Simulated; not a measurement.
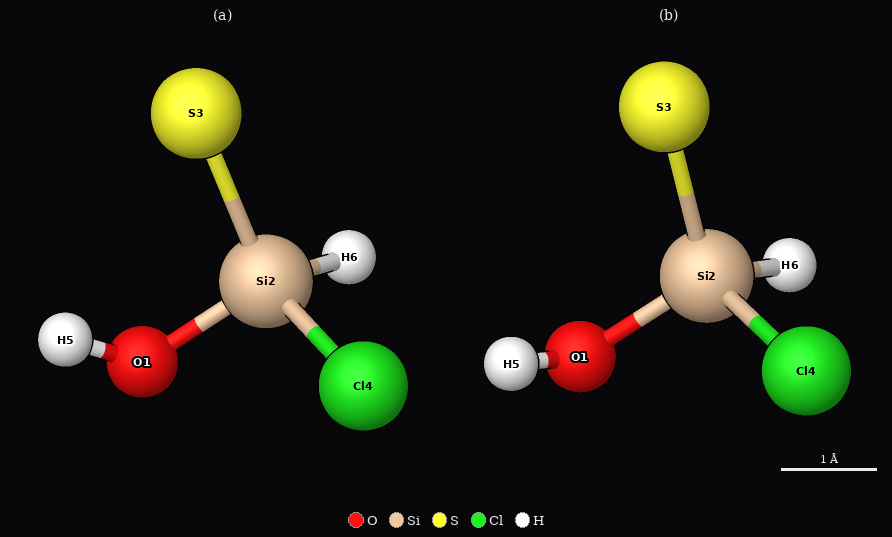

The structure of SiH2SOCl (multiplicity 2) (coarse preliminary run) before (left) and after (right) a relaxation, at one scale.

Style: ball-and-stick. Shown face on.

The start comes from a force field.

These are results of UKS PBE-D4/def2-SVP, not measurements. Set-up: force threshold 0.03 eV/Å; at most 200 steps.

Question: Summarise the run.

Answer: The energy falls by 24.2 kJ/mol in 7 geometry steps. Largest force component: 2.7 eV/Å at the start, 0.0073 eV/Å at the end. The largest move after the best rigid fit is that of S3, 0.29 Å. By element the largest moves are S 0.29 Å, H 0.26 Å, O 0.20 Å, Cl 0.20 Å, Si 0.08 Å. Among the contacts that change: O1–Si2 1.599 → 1.666 Å, Si2–Cl4 2.040 → 2.097 Å, Si2–S3 2.104 → 2.120 Å, O1–H5 0.986 → 0.975 Å. Among the angles between lasting bonds that change: S3–Si2–Cl4 110.4° → 98.2°, O1–Si2–S3 105.0° → 114.8°, O1–Si2–H6 112.1° → 104.4°. Among other motions, groups turn about O1–Si2 by about 25°.

Run time: a run of the calculation behind this (6 atoms in its input) needed 15 s (wall time) on 4 threads of Arm Neoverse V1. The command was `dft run in.yaml --threads 4 --pin off --events-out ev --progress --plain --max-ram 10444MiB`. The host was shared, so the time is rough. The program was a development build.
